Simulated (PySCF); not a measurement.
# NMR shielding calculation of C2H4AlBr

C2H4AlBr, SMILES C=[CH][AlH][Br], computed with GIAO OLYP/pcSseg-1 NMR shielding, non-relativistic, IEF-PCM chloroform (PySCF 2.14.0).

The geometry comes from this level: GFN2-xTB. It belongs to a series of runs on one base structure; here: solvent chloroform; OLYP/pcSseg-1; damp 0.2. Figures and captions count atoms from 1; the log counts them from 0 in places.

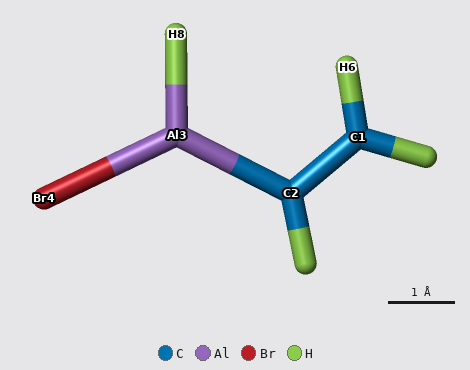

Fig. 1: The structure (stick view, seen on its broad side; atoms are numbered from 1 in the order of the input). Sticks mark near contacts.

## Input
```
{"job": {"kind": "nmr", "xc": "OLYP", "basis": "pcSseg-1", "solvent": "chloroform", "pop": false, "scf": {"damp": 0.2}}, "charge": 0, "multiplicity": 1}
C     -1.406416     0.063350     0.242387
C     -0.397433    -0.607353    -0.317996
Al     1.353652     0.249964    -0.049380
Br     3.363008    -0.459616    -0.780998
H     -2.440450    -0.252377     0.201576
H     -1.221149     0.986696     0.781168
H     -0.627908    -1.531430    -0.850340
H      1.385753     1.560178     0.749017
```

The first line tells a small driver script what to run in PySCF; the rest is the geometry in Å.

Machine: 1 CPU thread, shared host.

Launched with:
```bash
OMP_NUM_THREADS=1 python <driver script> task.json out
```

## Log
```
damping 0.20 in the first 6 cycles
final grid: 68872 points
cycle   1  E = -2895.5848528077  dE = -1.040e+00  |g| = 7.843e-01  |ddm| = 2.685e+00
cycle   2  E = -2895.5898350850  dE = -4.982e-03  |g| = 4.585e-01  |ddm| = 8.743e-01
cycle   3  E = -2895.5798894463  dE =  9.946e-03  |g| = 5.036e-01  |ddm| = 8.898e-01
cycle   4  E = -2895.5445032316  dE =  3.539e-02  |g| = 5.849e-01  |ddm| = 1.039e+00
cycle   5  E = -2895.4645248596  dE =  7.998e-02  |g| = 8.395e-01  |ddm| = 1.215e+00
cycle   6  E = -2894.9611596176  dE =  5.034e-01  |g| = 1.390e+00  |ddm| = 2.370e+00
cycle   7  E = -2893.6380662304  dE =  1.323e+00  |g| = 2.862e+00  |ddm| = 3.212e+00
cycle   8  E = -2895.5738049136  dE = -1.936e+00  |g| = 5.139e-01  |ddm| = 1.670e+00
cycle   9  E = -2895.6473670051  dE = -7.356e-02  |g| = 1.054e-01  |ddm| = 4.219e-01
cycle  10  E = -2895.6491766482  dE = -1.810e-03  |g| = 6.208e-02  |ddm| = 1.492e-01
cycle  11  E = -2895.6499911453  dE = -8.145e-04  |g| = 1.297e-02  |ddm| = 4.536e-02
cycle  12  E = -2895.6500255375  dE = -3.439e-05  |g| = 6.725e-03  |ddm| = 1.536e-02
cycle  13  E = -2895.6500384802  dE = -1.294e-05  |g| = 1.016e-03  |ddm| = 5.309e-03
cycle  14  E = -2895.6500387937  dE = -3.135e-07  |g| = 1.604e-04  |ddm| = 1.211e-03
cycle  15  E = -2895.6500388015  dE = -7.794e-09  |g| = 3.769e-05  |ddm| = 2.252e-04
cycle  16  E = -2895.6500388019  dE = -4.043e-10  |g| = 5.059e-06  |ddm| = 4.800e-05
converged SCF energy = -2895.6500388019

GIAO shielding tensors (ppm)
atom      isotropic    diamagn.    paramagn.     s11        s22        s33       span
  0 C       35.278     253.771    -218.493    -90.913     33.314    163.433    254.347
  1 C       37.651     254.787    -217.136    -70.138     12.009    171.080    241.218
  2 Al     354.845     795.119    -440.274    338.444    354.528    371.563     33.118
  3 Br    2551.659    3126.442    -574.783   2171.738   2680.828   2802.412    630.674
  4 H       24.428      29.450      -5.022     21.321     24.497     27.465      6.143
  5 H       25.054      31.409      -6.355     21.175     24.729     29.258      8.082
  6 H       24.772      30.562      -5.790     21.497     25.140     27.680      6.183
  7 H       27.027      29.373      -2.347     23.180     25.419     32.482      9.302
```

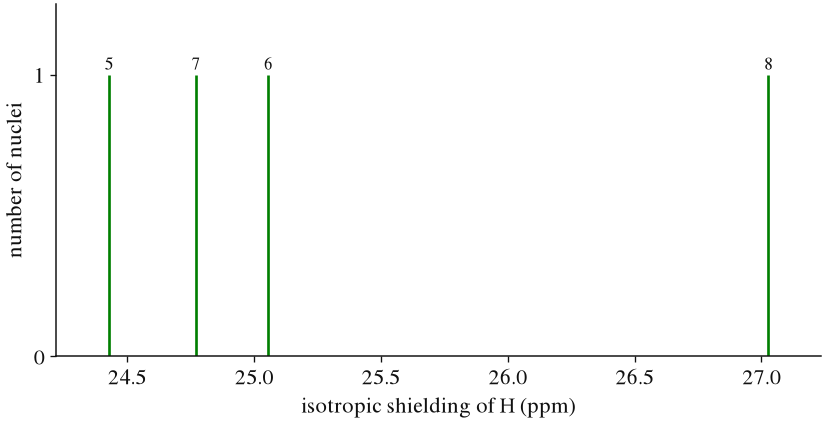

Fig. 2: Isotropic shieldings of the hydrogen nuclei in this fixed geometry, labelled by atom number; shielding grows to the right, so chemical shift grows to the left. The least shielded is H5 (24.4 ppm), the most shielded H8 (27.0 ppm).

## Key numbers

- outcome: converged
- total energy: −2895.650039 hartree
- HOMO: −6.61 eV
- LUMO: −1.90 eV
- dipole moment: 2.26 D
- isotropic shielding, C: 35.3 to 37.7 ppm
- isotropic shielding, Al: 354.8 ppm
- isotropic shielding, Br: 2551.7 ppm
- isotropic shielding, H: 24.4 to 27.0 ppm
- wall time: 5 s
- peak memory: 0.64 GiB

Settings chosen away from the usual ones: solvent chloroform; OLYP/pcSseg-1; damp 0.2. Spin–orbit coupling is left out, which matters for the heavy atoms.

Hardware used: one thread of Arm Neoverse V2. The machine was shared with other jobs.
